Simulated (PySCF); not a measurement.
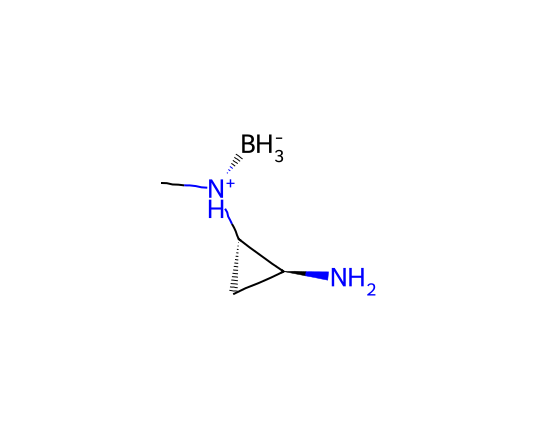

The geometry was computed by an optimisation with GFN2-xTB. No frequency run is at hand to confirm it as a minimum. Level of theory: CAM-B3LYP/def2-SVPD, gas phase (PySCF 2.14.0). Excitations: vertical, linear response.

Predict the main results.

The species is C₄H₁₃BN₂ (`[BH3-][N@@H+](C)[C@H]1C[C@@H]1N`).
- dipole moment: 6.19 D
- HOMO energy (Kohn–Sham orbital): −8.84 eV
- LUMO energy (Kohn–Sham orbital): 0.86 eV
- HOMO–LUMO gap: 9.70 eV
- mean static polarisability: 81.2 bohr³
- lowest vertical singlet excitation: 6.58 eV
- its oscillator strength: 0.012
- brightest of the 8 lowest singlets: 7.18 eV
- its oscillator strength: 0.04

The geometry is semi-empirical. Around B such bond lengths and angles can be off by a tenth of an ångström or more and by several degrees, and values that hang on the shape move with them.

Run time: the TDDFT CAM-B3LYP/def2-SVPD run behind this (20 atoms in its input) took 1.8 min (wall time) on one thread of Arm Neoverse N1, with a peak memory of 1.1 GiB. The host was shared, so the time is rough.
